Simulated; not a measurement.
Consider TiSe2 (1H sheet).

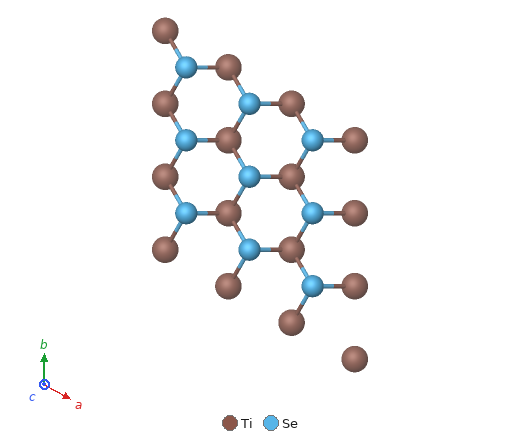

The structure (titanium brown, selenium blue). Bonds to atoms that aren't drawn are left out. 3×3×1 cells are drawn. Some periodic images of atoms are drawn too.

The cell holds 3 atoms: 1 Ti and 2 Se. Cell: a = 3.493 Å, b = 3.493 Å, c = 30.368 Å, α = 90.0°, β = 90.0°, γ = 120.0°. Vacuum lies along c.

```
Ti Se
1.0
    -3.02516    1.74658    0.00000
     0.00000   -3.49316    0.00000
     0.00000    0.00000   30.36808
Ti Se
1 2
Direct
  0.00000 0.00000 0.31210
  0.33333 0.66667 0.36540
  0.33333 0.66667 0.25879
```

The structure was relaxed with PBE. The structure was generated from a model, not taken from a measurement. The runs that relaxed it are not among those shown. The program's search for lower electronic states was switched off, so nothing shows that the state found is the lowest. PAW set soft_2, made with PBE.

A constrained-RPA run (non-magnetic PBE; Ti d, bands c1 to c5, 6×6×1 mesh, medium accuracy) builds 5 functions on bands 3.4 eV wide, with 0.0 electrons in the window. The bare on-site interaction is 12.2 eV and the bare J 0.38 eV.

Question: Estimate U, U′ and J.

On the Ti d shell, U = 2.01 eV (16 % of the bare value), U′ = 1.46 eV, J = 0.25 eV.

The parent state is non-magnetic and the interaction static (zero frequency); U depends on the window and the orbitals, so it belongs to this model alone.

Cost of the run (SCF and constrained RPA, PBE, TiSe2, 3 atoms, k-mesh 9×9×1, cutoff 420 eV, screening k-mesh 6×6×1): 2.9 min of wall time on 8 threads of Arm Neoverse V1, shared host.

[Paths, hosts, dates, memory and timing lines, banners, echoed tables and standing remarks are left out of the program output.]

[Logs are printed without paths, hosts, clocks, repeated set-up lines and the standing remarks that a program may print on its own settings, such as how far it seeks lower states.]

[Runs of the session that timed out or met a known fault of the program may be left out.]

[Hosts, paths, dates, database ids (printed as entryN), source tags and the programs' standing remarks are cut or masked in the printed files.]
